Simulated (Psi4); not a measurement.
# C₂H₄AlCl: single-point calculation

The run: single-point calculation of C₂H₄AlCl. Method and program: B3LYP/cc-pVDZ, RKS (Psi4 1.11).

The geometry comes from this level: PBE0-D4/def2-TZVP.

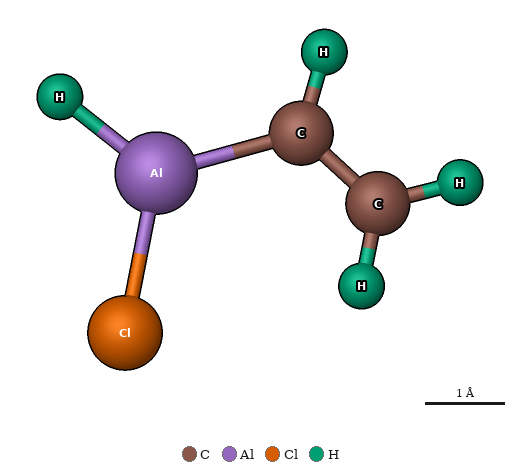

Figure 1. The structure (ball-and-stick view, seen at a tilt). Sticks mark near contacts.

### Input (job.in)
```
memory 1600 MB

molecule system {
  0 1
  C     -0.360500     1.303800    -0.310600
  C      0.455600     0.478900     0.350300
  Al     0.279600    -1.437300     0.212700
  Cl    -1.264200    -2.156100    -1.022900
  H     -1.156200     0.930300    -0.951000
  H     -0.276800     2.387000    -0.246600
  H      1.226800     0.936000     0.970800
  H      1.187800    -2.499800     0.941600
  symmetry c1
}

set {
  basis cc-pVDZ
  scf_type df
  diis_max_vecs 4
}

E = energy("b3lyp")
```

Launched with:
```bash
psi4 job.in job.out -n 1
```

### What the program printed
```
Psi4 1.11 release

   => Loading Basis Set <=

    Name: CC-PVDZ
    Role: ORBITAL
    Keyword: BASIS

         ---------------------------------------------------------
                                   SCF
                              RKS Reference
                        1 Threads,   1525 MiB Core
         ---------------------------------------------------------

  ==> Geometry <==

    Molecular point group: c1
    Full point group: C1

    Geometry (in Angstrom), charge = 0, multiplicity = 1:

       Center              X                  Y                   Z               Mass
    ------------   -----------------  -----------------  -----------------  -----------------
         C            0.023279231323     2.315308964173     0.009841552058    12.000000000000
         C            0.839379231323     1.490408964173     0.670741552058    12.000000000000
         AL           0.663379231323    -0.425791035827     0.533141552058    26.981538530000
         CL          -0.880420768677    -1.144591035827    -0.702458447942    34.968852682000
         H           -0.772420768677     1.941808964173    -0.630558447942     1.007825032230
         H            0.106979231323     3.398508964173     0.073841552058     1.007825032230
         H            1.610579231323     1.947508964173     1.291241552058     1.007825032230
         H            1.571579231323    -1.488291035827     1.262041552058     1.007825032230

  Running in c1 symmetry.

  Rotational constants: A =      0.28788  B =      0.08789  C =      0.06733 [cm^-1]
  Rotational constants: A =   8630.52959  B =   2634.93917  C =   2018.64093 [MHz]
  Nuclear repulsion =  172.957670444223368

  Charge       = 0
  Multiplicity = 1
  Electrons    = 46
  Nalpha       = 23
  Nbeta        = 23

  ==> Algorithm <==

  SCF Algorithm Type is DF.
  DIIS enabled.
  MOM disabled.
  Fractional occupation disabled.
  Guess Type is SAD.
  Energy threshold   = 1.00e-06
  Density threshold  = 1.00e-06
  Integral threshold = 1.00e-12

  ==> Primary Basis <==

  Basis Set: CC-PVDZ
    Blend: CC-PVDZ
    Number of shells: 40
    Number of basis functions: 84
    Number of Cartesian functions: 88
    Spherical Harmonics?: true
    Max angular momentum: 2

  ==> DFT Potential <==

   => LibXC <=

    Version 7.1.2

   => Composite Functional: B3LYP <=

    B3LYP Hyb-GGA Exchange-Correlation Functional

    Deriv               =              1
    GGA                 =           TRUE
    Meta                =          FALSE

    Exchange Hybrid     =           TRUE
    MP2 Hybrid          =          FALSE

   => Exchange Functionals <=

    0.0800   Slater exchange
    0.7200         Becke 88

   => Exact (HF) Exchange <=

    0.2000               HF

   => Correlation Functionals <=

    0.1900   Vosko, Wilk & Nusair (VWN5_RPA)
    0.8100   Lee, Yang & Parr

   => LibXC Density Thresholds  <==

    XC_HYB_GGA_XC_B3LYP:  1.00E-15

   => Molecular Quadrature <=

    Radial Scheme          =       TREUTLER
    Pruning Scheme         =           NONE
    Nuclear Scheme         =       TREUTLER

    Blocking Scheme        =         OCTREE
    BS radius alpha        =              1
    Pruning alpha          =              1
    Radial Points          =             75
    Spherical Points       =            302
    Total Points           =         172929
    Total Blocks           =           1343
    Max Points             =            256
    Max Functions          =             84
    Weights Tolerance      =       1.00E-15

   => Loading Basis Set <=

    Name: (CC-PVDZ AUX)
    Role: JKFIT
    Keyword: DF_BASIS_SCF

  ==> Integral Setup <==

  DFHelper Memory: AOs need 0.027 GiB; user supplied 0.757 GiB.
  SCF_SUBTYPE=INCORE selected. In-core MEM_DF algorithm will be used.
  Using in-core AOs.

  ==> MemDFJK: Density-Fitted J/K Matrices <==

    J tasked:                   Yes
    K tasked:                   Yes
    wK tasked:                   No
    Memory [MiB]:               775
    Algorithm:                 Core
    Schwarz Cutoff:           1E-12
    Mask sparsity (%):       0.4535
    Fitting Condition:        1E-10

   => Auxiliary Basis Set <=

  Basis Set: (CC-PVDZ AUX)
    Blend: CC-PVDZ-JKFIT
    Number of shells: 156
    Number of basis functions: 456
    Number of Cartesian functions: 522
    Spherical Harmonics?: true
    Max angular momentum: 3

  Cached 100.0% of DFT collocation blocks in 0.360 [GiB].

  Minimum eigenvalue in the overlap matrix is 3.4829336511E-03.
  Reciprocal condition number of the overlap matrix is 6.9218110225E-04.
    Using symmetric orthogonalization.

  ==> Pre-Iterations <==

  SCF Guess: Superposition of Atomic Densities via on-the-fly atomic UHF (no occupation information).

   -------------------------
    Irrep   Nso     Nmo
   -------------------------
     A         84      84
   -------------------------
    Total      84      84
   -------------------------

  ==> Iterations <==

                           Total Energy        Delta E     RMS |[F,P]|

   @DF-RKS iter SAD:  -780.70573412675583   -7.80706e+02   0.00000e+00
   @DF-RKS iter   1:  -781.04291928749888   -3.37185e-01   8.19196e-03 DIIS/ADIIS
   @DF-RKS iter   2:  -780.79563163868352    2.47288e-01   1.07611e-02 DIIS/ADIIS
   @DF-RKS iter   3:  -781.32193279753233   -5.26301e-01   9.90554e-04 DIIS/ADIIS
   @DF-RKS iter   4:  -781.32626110987724   -4.32831e-03   4.51600e-04 DIIS/ADIIS
   @DF-RKS iter   5:  -781.32690844825481   -6.47338e-04   2.17538e-04 DIIS/ADIIS
   @DF-RKS iter   6:  -781.32707936951579   -1.70921e-04   5.36578e-05 DIIS
   @DF-RKS iter   7:  -781.32709120413017   -1.18346e-05   1.33578e-05 DIIS
   @DF-RKS iter   8:  -781.32709181279938   -6.08669e-07   7.35670e-06 DIIS
   @DF-RKS iter   9:  -781.32709203849561   -2.25696e-07   1.59569e-06 DIIS
   @DF-RKS iter  10:  -781.32709204777552   -9.27992e-09   6.68085e-07 DIIS
  Energy and wave function converged.

  ==> Post-Iterations <==

   Electrons on quadrature grid:
      Ntotal   =   46.0000313233 ; deviation = 3.132e-05

    Orbital Energies [Eh]
    ---------------------

    Doubly Occupied:

       1A   -101.519767     2A    -56.079194     3A    -10.207176
       4A    -10.180989     5A     -9.440072     6A     -7.198551
       7A     -7.195195     8A     -7.194184     9A     -4.163612
      10A     -2.720279    11A     -2.716018    12A     -2.712334
      13A     -0.804964    14A     -0.767564    15A     -0.574918
      16A     -0.471985    17A     -0.429599    18A     -0.400055
      19A     -0.344371    20A     -0.329099    21A     -0.324532
      22A     -0.293061    23A     -0.290872

    Virtual:

      24A     -0.065385    25A      0.011285    26A      0.017375
      27A      0.045695    28A      0.073933    29A      0.106123
      30A      0.129158    31A      0.159646    32A      0.184006
      33A      0.205334    34A      0.212519    35A      0.237718
      36A      0.261171    37A      0.312130    38A      0.313968
      39A      0.347558    40A      0.357022    41A      0.431114
      42A      0.504714    43A      0.520482    44A      0.542020
      45A      0.572698    46A      0.576249    47A      0.614536
      48A      0.633535    49A      0.645004    50A      0.689962
      51A      0.705204    52A      0.717151    53A      0.752019
      54A      0.772261    55A      0.781505    56A      0.805274
      57A      0.854719    58A      0.861893    59A      0.949357
      60A      1.018135    61A      1.027545    62A      1.064503
      63A      1.149798    64A      1.216331    65A      1.235236
      66A      1.383454    67A      1.435806    68A      1.475945
      69A      1.496133    70A      1.547834    71A      1.587777
      72A      1.622538    73A      1.693943    74A      1.705300
      75A      1.832112    76A      1.882787    77A      1.892443
      78A      1.992617    79A      2.010920    80A      2.147457
      81A      2.299488    82A      2.407354    83A      2.615769
      84A      2.785293

    Final Occupation by Irrep:
              A
    DOCC [    23 ]
    NA   [    23 ]
    NB   [    23 ]

  @DF-RKS Final Energy:  -781.32709204777552

   => Energetics <=

    Nuclear Repulsion Energy =            172.9576704442233677
    One-Electron Energy =               -1421.7503113816076166
    Two-Electron Energy =                 515.2799447941927156
    DFT Exchange-Correlation Energy =     -47.8143959045839750
    Empirical Dispersion Energy =           0.0000000000000000
    VV10 Nonlocal Energy =                  0.0000000000000000
    Total Energy =                       -781.3270920477755226

Computation Completed

Properties will be evaluated at   0.000000,   0.000000,   0.000000 [a0]

Properties computed using the SCF density matrix

 Multipole Moments:

 ------------------------------------------------------------------------------------
     Multipole            Electronic (a.u.)      Nuclear  (a.u.)        Total (a.u.)
 ------------------------------------------------------------------------------------

 L = 1.  Multiply by 2.5417464519 to convert [e a0] to [Debye]
 Dipole X            :         -2.2013011            2.5500808            0.3487797
 Dipole Y            :         -6.2937851            6.8795713            0.5857862
 Dipole Z            :         -1.7422800            2.0203277            0.2780477
 Magnitude           :                                                    0.7362767

 ------------------------------------------------------------------------------------

	total time  =          5 seconds =       0.08 minutes

    Psi4 run time: 0:00:04.20
```

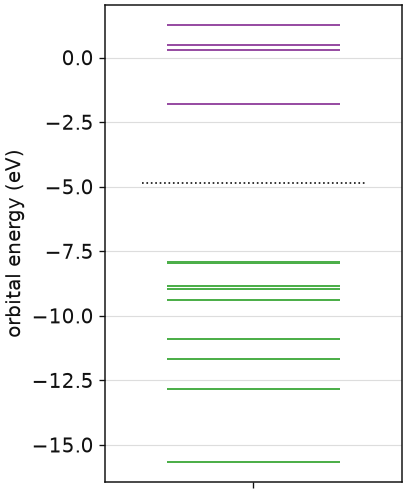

Figure 2. Orbital energies near the frontier; the dotted line parts filled from empty levels, and levels within 0.02 eV of each other stand side by side. Highest filled −7.92 eV, lowest empty −1.78 eV, 6.14 eV apart.

### Results in brief

```tsv
quantity	value
outcome	converged
total energy	−781.327092 hartree
basis functions	84
HOMO	−7.92 eV
LUMO	−1.78 eV
dipole moment	1.87 D
hardware	1 thread of Intel Xeon (Granite Rapids), 16 GiB of memory available, shared host
wall time	5.1 s
peak memory	0.64 GiB
```
